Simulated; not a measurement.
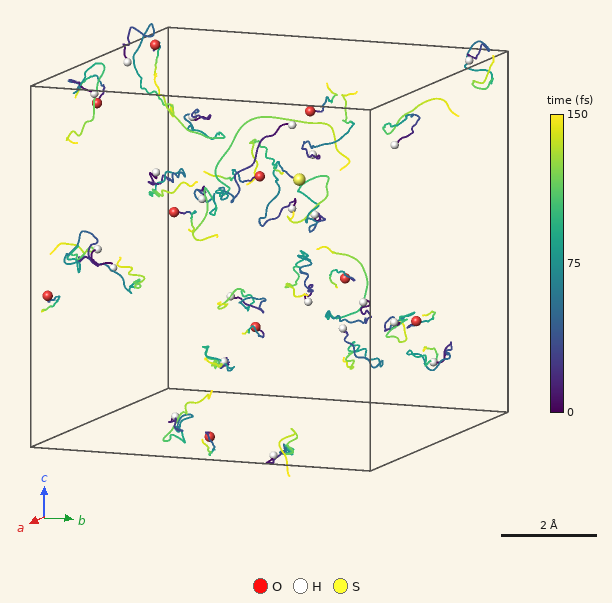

A Born-Oppenheimer molecular dynamics run of a periodic cell with 10 H2O + 1 SH2 at 0.76 g/cm³, 150 fs long. Lines trace each atom's path, coloured by time; spheres stand at the starting positions. Seen slightly off an axis in the simulation cell.

Method: DFT PBE-D3(BJ), scalar-relativistic, plane waves, PAW. Run with plane-wave cutoff 420 eV; k-point mesh 1 × 1 × 1; Fermi-Dirac smearing 0.02 eV; low-accuracy preset; Langevin thermostat (NVT); set temperature 1000 K; time step 0.5 fs; friction 0.02 per fs.

How do the atoms move?

In the second half of the run the atoms are, in the root-mean-square, this far from where they began (common drift taken out): H 0.87 Å, S 0.54 Å, O 0.48 Å. The heavy atoms stay within a fraction of a molecule's size of their starting places, while the hydrogen atoms travel further, as molecules turn; so short a run doesn't tell a liquid from a solid. Over the second half the temperature averages 1014 K (spread ±230 K). The potential energy in the second half lies on average 113 meV per atom above the first frame.

Limits of the set-up: the program's low-accuracy preset was used; the periodic images lie only 7.8 Å apart, so the values are limited by the cell's size.

A run of the PBE-D3(BJ) dynamics calculation behind this (33 atoms in its input) took 9.7 min of wall time on one thread of Arm Neoverse V1. Launch command: `dft run input.yaml --threads 1 --pin off --max-ram 3072MiB --backend cpu --events-out ev --progress --plain --runs-dir out`. The host was shared, and the program was a development build.
